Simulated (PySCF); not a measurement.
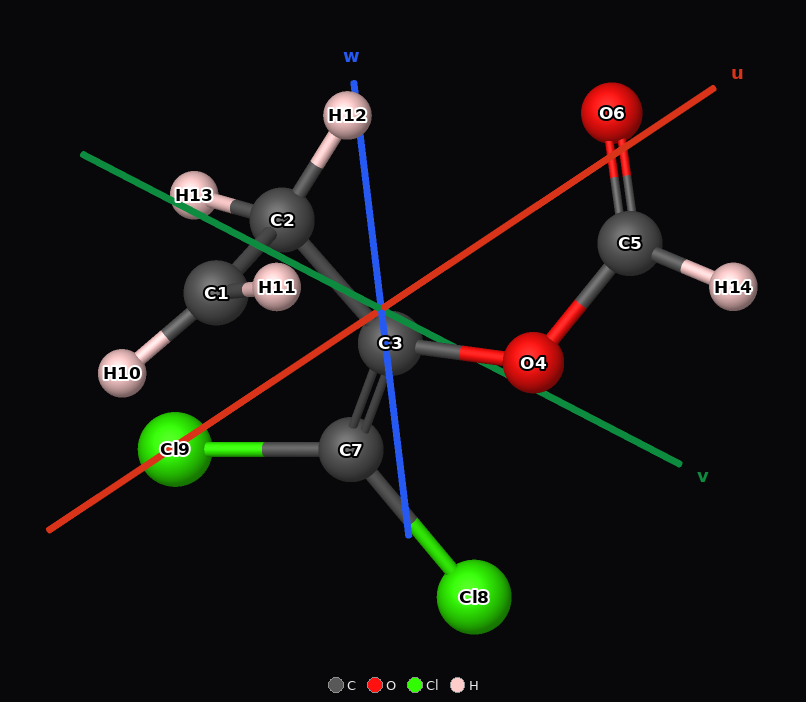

The lines u, v and w are the principal axes of the g tensor. The species is neutral and a spin doublet. The geometry was computed by an optimisation with GFN2-xTB. No frequency run is at hand to confirm it as a minimum. Level of theory: UKS B3LYP, pcH-1 on C Cl H O, non-relativistic, mean-field spin-orbit, GIAO (PySCF 2.14.0).

### Along which axis does g lie farthest from the free-electron value?

Along u (close to the long direction O6···Cl9): the shift is 1427 ppm.

Give the principal values and shifts.

```tsv
axis	g	shift (ppm)
u	2.00375	1427
v	2.00312	805
w	2.00251	196
```

Run time: the PySCF run behind this (14 atoms in its input) took 1.7 min (wall time) on one thread of Arm Neoverse V2, with a peak memory of 1.1 GiB. The host was shared with other jobs, which can slow a run.
